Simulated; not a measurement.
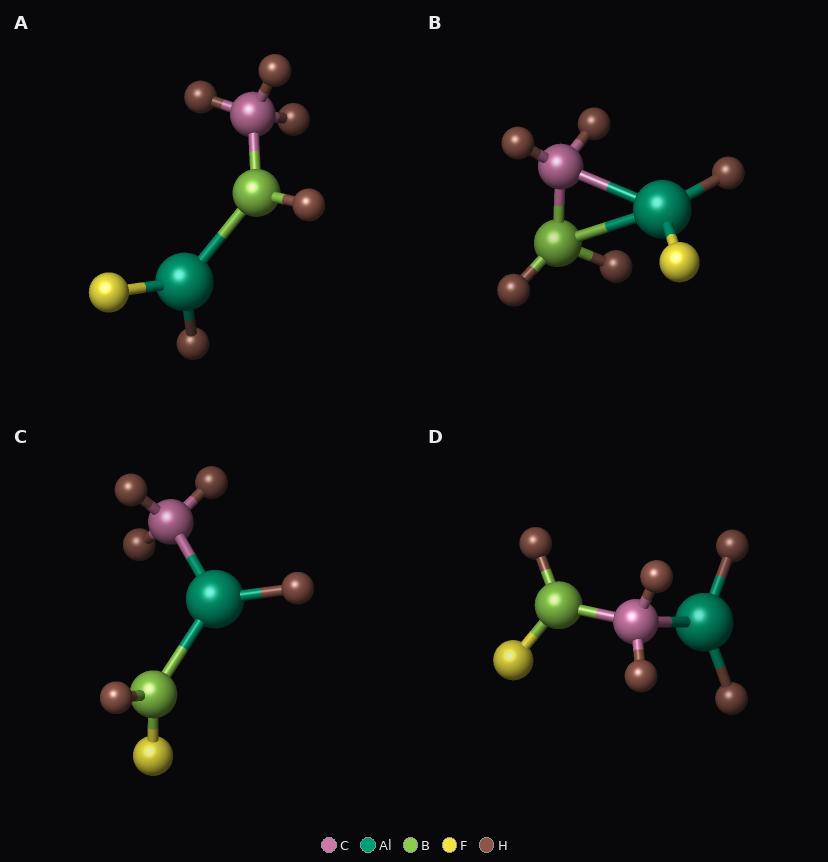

4 stationary structures of one formula. Geometries: PBE-D4/def2-SVP. Electronic energies: PBE-D4/def2-SVP, without zero-point energy. No frequency run is at hand to confirm each as a minimum. Each is one conformer, not always the lowest.

Question: Which is lowest in energy, and by how much?

Answer: B is lowest; D lies 31.6 kJ/mol above it, A lies 67.6 kJ/mol above it, C lies 115.2 kJ/mol above it.

Timing: 4 timed runs behind this (inputs of 9 atoms) took 8.5 to 45 s of wall time each, on 2 threads of Intel Xeon 6975P-C. The hosts were shared, so the times are rough. The program was a development build.
